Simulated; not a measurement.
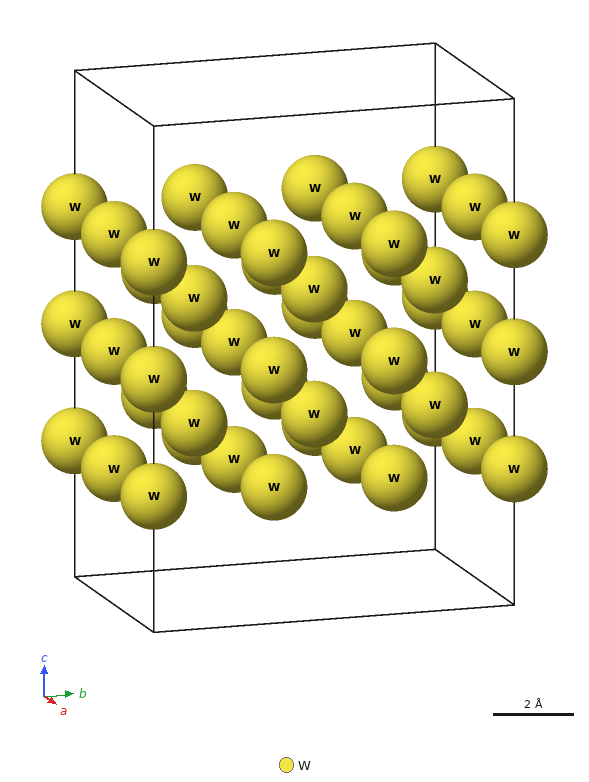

Figure 1. The starting structure (spheres-only view of the 2 × 3 repeat of the cell, with the vacuum cut short, seen slightly off an axis). An atom can appear more than once, as a periodic image.

Geometry relaxation, with input and output: W (part 1 of 2)

- system: W (slab, 5 atoms in the cell)
- method: DFT, r2SCAN, all-electron LAPW, scalar-relativistic

The run did not end well. It belongs to a series of runs on one base structure; here: atoms relaxed, LAPW.

## Input
```yaml
crystal:
  lattice:
    - [3.1686210655, 0.0, 0.0]
    - [0.0, 3.1686210655, 0.0]
    - [0.0, 0.0, 22.3372]
  atoms:
    - { symbol: W, position: [0.0, 0.0, 0.3650615703] }
    - { symbol: W, position: [0.5, 0.5, 0.4280451031] }
    - { symbol: W, position: [0.0, 0.0, 0.4999999963] }
    - { symbol: W, position: [0.5, 0.5, 0.5719548985] }
    - { symbol: W, position: [0.0, 0.0, 0.6349384318] }
kpoints:
  mp_grid: { grid: [10, 10, 1] }
scf:
  occupations: { method: fermi_dirac, width: 0.08 }
hamiltonian:
  xc: r2scan
  pseudopotentials: { kind: all_electron, lapw: { basis_error: 0.001 } }
output:
  forces: true
  stress: true
  eigenvalues: true
relax:
  f_tol: 0.01
  max_steps: 12
efield:
  axis: 3
  amplitude: 0
  dipole_correction: true
```

Command:
```bash
dft run input.yaml --threads 2 --pin off --max-ram 4096MiB --backend cpu --events-out ev --progress --plain --runs-dir out
```

## What the program printed
```
The last accepted step is kept in [file] (removed where the run ends without a failure and the disk answers)
LAPW: plane waves up to 9.455 Å⁻¹, error target 1.0e-3 eV per atom; small_component_spin mean_spin; W in spheres of 1.283 Å, 44 of its electrons in bands, Dirac shells [] (how accurate: hamiltonian.pseudopotentials.lapw.basis_error, Limitations)
Engine: dft, aarch64-unknown-linux-gnu
Pseudopotentials: kind: all_electron
Pseudopotential: W, LAPW, valence charge 44, lapw/all_electron/scalar/gaussian/W, Koelling and Harmon's equation, gaussian nucleus
Functional definition: r2SCAN
  parameter k0 = 0.174
  parameter k1 = 0.065
  parameter a1 = 4.9479
  exchange = r2scan_x(k0 = k0, k1 = k1, a1 = a1)
  correlation = r2scan_c
Crystal: 5 atoms, lattice volume = 224.269 Å³
Basis set: ecut = 340.61269036972726 eV, 3207 PW (Γ), exchange–correlation at level 3
Bands: 132, of which v1, the nominal top of the filled ones, is band 110 counted from 1 (109 counted from 0)
Symmetry: 8 space group operations
k-points: 21 of 100
Non-local potential: W, projectors of the file, none
Initial density: superposition of atomic densities (neutral atoms: chi_scale 0, normalization atom)
Initial wavefunctions: plane waves of lowest kinetic energy (no species holds an atomic orbital)
Functional: x = r2scan, c = r2scan; τ floored in thin density (d = 2e-4 eV/Å³)
iter 1 solved again at ethr=1.21e-2 eV; its pass at ethr=1.00e-1 eV (dr2=2.65e1 eV) is discarded
SCF iter   1: F=—  HF=-2196251.800789 eV  |F-HF|=—  |Δ(HF+E_count)|=         —  Δρ=3.72e-2  dr2=2.65e1  dr2_τ=4.74e0  ethr=1.21e-2  p=0.000 e·Å  D=1.36e-13 V/Å  ΔV_dip=-0.00 eV  dr2_dipole=2.30e-14  V_vac-E_F(+/−)=7.12/7.12 eV  ⟨swp⟩=2.0  Hψ=17124  notcnv=0
efield: sawtooth ramp at fractional position 0.9500 (placed from the atoms, in the widest stretch of the axis that holds none; the zero of the levels goes with the place), width 0.1000; the density the first Hamiltonian is built on has a dipole p = 0.000 e·Å; the dipole correction subtracts the counter field D = 1.18e-13 V/Å, which shifts the + side's vacuum level by -0.00 eV against the − side's; the planar-averaged density in the ramp window peaks in size at 1.1e-6 e/Å³
preconditioner: auto → LDOS  [metal: Δε(μ)=0.105 eV  Ē_g=30.303 eV  σ=0.080 eV  W_gap=0.31  n_scr=70 (ndim 8)  ℏωp=28.3 eV  f_vac=0.602  D(μ)=3.95/eV (n_scr^D=12)  β→1.0]
SCF iter   2: F=—  HF=-2196249.906287 eV  |F-HF|=—  |Δ(HF+E_count)|=    1.89e0  Δρ=2.58e-2  dr2=1.10e1  dr2_τ=8.69e0  ethr=1.21e-2  p=0.000 e·Å  D=1.91e-8 V/Å  ΔV_dip=-0.00 eV  dr2_dipole=6.30e-14  V_vac-E_F(+/−)=2.99/2.99 eV  ⟨swp⟩=3.0  Hψ=8197  notcnv=0
iter 3 solved again at ethr=3.64e-4 eV; its pass at ethr=5.00e-3 eV (dr2=8.01e-1 eV) is discarded
SCF iter   3: F=—  HF=-2196249.108162 eV  |F-HF|=—  |Δ(HF+E_count)|=   7.98e-1  Δρ=6.78e-3  dr2=8.01e-1  dr2_τ=1.86e0  ethr=3.64e-4  p=0.000 e·Å  D=2.46e-7 V/Å  ΔV_dip=-0.00 eV  dr2_dipole=1.17e-12  V_vac-E_F(+/−)=4.66/4.66 eV  ⟨swp⟩=2.0  Hψ=13645  notcnv=0
SCF iter   4: F=—  HF=-2196249.044520 eV  |F-HF|=—  |Δ(HF+E_count)|=         —  Δρ=1.72e-3  dr2=1.67e-2  dr2_τ=9.14e-1  ethr=3.64e-4  p=-0.000 e·Å  D=-1.48e-6 V/Å  ΔV_dip=0.00 eV  dr2_dipole=6.70e-11  V_vac-E_F(+/−)=4.20/4.20 eV  ⟨swp⟩=2.4  Hψ=8618  notcnv=0
the basis was enlarged: its passes take 5.3 MiB over the memory plan, 2 of 2 planned eigensolver slots
SCF iter   5: F=—  HF=-2196249.040488 eV  |F-HF|=—  |Δ(HF+E_count)|=   4.03e-3  Δρ=9.40e-4  dr2=9.37e-3  dr2_τ=5.48e-2  ethr=7.61e-6  p=-0.000 e·Å  D=-5.49e-7 V/Å  ΔV_dip=0.00 eV  dr2_dipole=6.23e-12  V_vac-E_F(+/−)=4.10/4.10 eV  ⟨swp⟩=2.9  Hψ=8440  notcnv=0
SCF iter   6: F=—  HF=-2196249.041967 eV  |F-HF|=—  |Δ(HF+E_count)|=   1.48e-3  Δρ=4.20e-4  dr2=1.43e-3  dr2_τ=2.35e-3  ethr=4.26e-6  p=-0.000 e·Å  D=-4.35e-7 V/Å  ΔV_dip=0.00 eV  dr2_dipole=7.30e-12  V_vac-E_F(+/−)=4.12/4.12 eV  ⟨swp⟩=2.9  Hψ=8421  notcnv=0
SCF iter   7: F=—  HF=-2196249.042391 eV  |F-HF|=—  |Δ(HF+E_count)|=   4.24e-4  Δρ=1.13e-4  dr2=7.38e-5  dr2_τ=4.22e-4  ethr=6.50e-7  p=-0.000 e·Å  D=-2.39e-7 V/Å  ΔV_dip=0.00 eV  dr2_dipole=1.34e-12  V_vac-E_F(+/−)=4.12/4.12 eV  ⟨swp⟩=2.9  Hψ=8399  notcnv=0
SCF iter   8: F=—  HF=-2196249.042453 eV  |F-HF|=—  |Δ(HF+E_count)|=   6.14e-5  Δρ=4.08e-5  dr2=1.33e-5  dr2_τ=5.11e-4  ethr=3.35e-8  p=-0.000 e·Å  D=-1.41e-7 V/Å  ΔV_dip=0.00 eV  dr2_dipole=2.28e-13  V_vac-E_F(+/−)=4.11/4.11 eV  ⟨swp⟩=3.0  Hψ=8511  notcnv=0
SCF iter   9: F=—  HF=-2196249.042451 eV  |F-HF|=—  |Δ(HF+E_count)|=   1.57e-6  Δρ=1.77e-5  dr2=3.04e-6  dr2_τ=1.49e-5  ethr=6.06e-9  p=-0.000 e·Å  D=-6.99e-8 V/Å  ΔV_dip=0.00 eV  dr2_dipole=9.34e-16  V_vac-E_F(+/−)=4.11/4.11 eV  ⟨swp⟩=3.0  Hψ=8383  notcnv=0
SCF iter  10: F=-2196249.042462 eV  HF=-2196249.042461 eV  |F-HF|=1.01e-6  |Δ(HF+E_count)|=   9.67e-6  Δρ=6.98e-6  dr2=2.23e-7  dr2_τ=6.76e-7  ethr=1.38e-9  p=-0.000 e·Å  D=-3.28e-8 V/Å  ΔV_dip=0.00 eV  dr2_dipole=3.11e-15  V_vac-E_F(+/−)=4.11/4.11 eV  ⟨swp⟩=3.0  Hψ=8603  notcnv=0
SCF 1 converged in 10 iterations: F = -2196249.042462 eV  dr2 = 2.23e-7
relax step   1: F+E_penalty+E_count = -2196249.04246163 eV  Δ(F+E_penalty+E_count) = +0.000e0 eV  max|allowed force component| = 1.133e-2 eV/Å  Δτ_max = 0.0000 Å  (10 SCF iters, dr2 threshold 2.50e-6 eV, accepted)
Initial density: handed on by an earlier stage of this run
Initial wavefunctions: those handed on with the density
iter 1 solved again at ethr=1.02e-6 eV; its pass at ethr=1.00e-1 eV (dr2=2.25e-3 eV) is discarded
SCF iter   1: F=—  HF=-2196249.042559 eV  |F-HF|=—  |Δ(HF+E_count)|=         —  Δρ=3.13e-4  dr2=2.53e-3  dr2_τ=3.58e-4  ethr=1.02e-6  p=0.000 e·Å  D=4.96e-7 V/Å  ΔV_dip=-0.00 eV  dr2_dipole=2.77e-9  V_vac-E_F(+/−)=4.11/4.11 eV  ⟨swp⟩=3.0  Hψ=12460  notcnv=0
efield: sawtooth ramp at fractional position 0.9500 (handed on by an earlier solve), width 0.1000; the density the first Hamiltonian is built on has a dipole p = 0.000 e·Å; the dipole correction subtracts the counter field D = 4.96e-7 V/Å, which shifts the + side's vacuum level by -0.00 eV against the − side's; the planar-averaged density in the ramp window peaks in size at 1.3e-6 e/Å³
preconditioner: auto → LDOS  [metal: Δε(μ)=0.006 eV  Ē_g=29.808 eV  σ=0.080 eV  W_gap=0.02  n_scr=70 (ndim 8)  ℏωp=28.3 eV  f_vac=0.608  D(μ)=6.10/eV (n_scr^D=42)  β→1.0]
iter 2 solved again at ethr=1.22e-8 eV; its pass at ethr=1.02e-6 eV (dr2=2.69e-5 eV) is discarded
SCF iter   2: F=—  HF=-2196249.042373 eV  |F-HF|=—  |Δ(HF+E_count)|=   1.87e-4  Δρ=1.08e-4  dr2=2.69e-5  dr2_τ=2.21e-4  ethr=1.22e-8  p=0.000 e·Å  D=1.27e-8 V/Å  ΔV_dip=-0.00 eV  dr2_dipole=6.63e-13  V_vac-E_F(+/−)=4.11/4.11 eV  ⟨swp⟩=2.0  Hψ=13952  notcnv=0
SCF iter   3: F=—  HF=-2196249.042417 eV  |F-HF|=—  |Δ(HF+E_count)|=   4.38e-5  Δρ=4.98e-5  dr2=4.96e-5  dr2_τ=1.15e-4  ethr=1.22e-8  p=0.000 e·Å  D=9.84e-8 V/Å  ΔV_dip=-0.00 eV  dr2_dipole=3.92e-12  V_vac-E_F(+/−)=4.11/4.11 eV  ⟨swp⟩=3.0  Hψ=8602  notcnv=0
SCF iter   4: F=—  HF=-2196249.042417 eV  |F-HF|=—  |Δ(HF+E_count)|=   3.81e-7  Δρ=1.49e-5  dr2=8.68e-7  dr2_τ=1.46e-5  ethr=1.22e-8  p=0.000 e·Å  D=5.40e-8 V/Å  ΔV_dip=-0.00 eV  dr2_dipole=1.50e-15  V_vac-E_F(+/−)=4.11/4.11 eV  ⟨swp⟩=2.3  Hψ=8211  notcnv=0
SCF iter   5: F=—  HF=-2196249.042411 eV  |F-HF|=—  |Δ(HF+E_count)|=   5.81e-6  Δρ=4.50e-6  dr2=4.21e-8  dr2_τ=8.03e-6  ethr=3.95e-10  p=0.000 e·Å  D=3.23e-8 V/Å  ΔV_dip=-0.00 eV  dr2_dipole=1.44e-13  V_vac-E_F(+/−)=4.11/4.11 eV  ⟨swp⟩=3.0  Hψ=8521  notcnv=0
SCF iter   6: F=-2196249.042411 eV  HF=-2196249.042411 eV  |F-HF|=6.98e-9  |Δ(HF+E_count)|=   1.40e-9  Δρ=1.96e-6  dr2=1.18e-8  dr2_τ=2.36e-8  ethr=3.70e-11 (applied; sched 1.91e-11)  p=0.000 e·Å  D=2.29e-8 V/Å  ΔV_dip=-0.00 eV  dr2_dipole=9.08e-15  V_vac-E_F(+/−)=4.11/4.11 eV  ⟨swp⟩=3.0  Hψ=8261  notcnv=0
SCF 2 converged in 6 iterations: F = -2196249.042411 eV  dr2 = 1.18e-8
relax step   2: F+E_penalty+E_count = -2196249.04241115 eV  Δ(F+E_penalty+E_count) = +5.048e-5 eV  max|allowed force component| = 3.217e-2 eV/Å  Δτ_max = 0.0024 Å  (6 SCF iters, rejected (line search))
```

A run of the calculation behind this (5 atoms in its input) was stopped at its time limit after 15 min of wall time on 2 threads of Arm Neoverse V2, with a peak memory of 1.7 GiB. The host was shared with other jobs. The program was a development build.
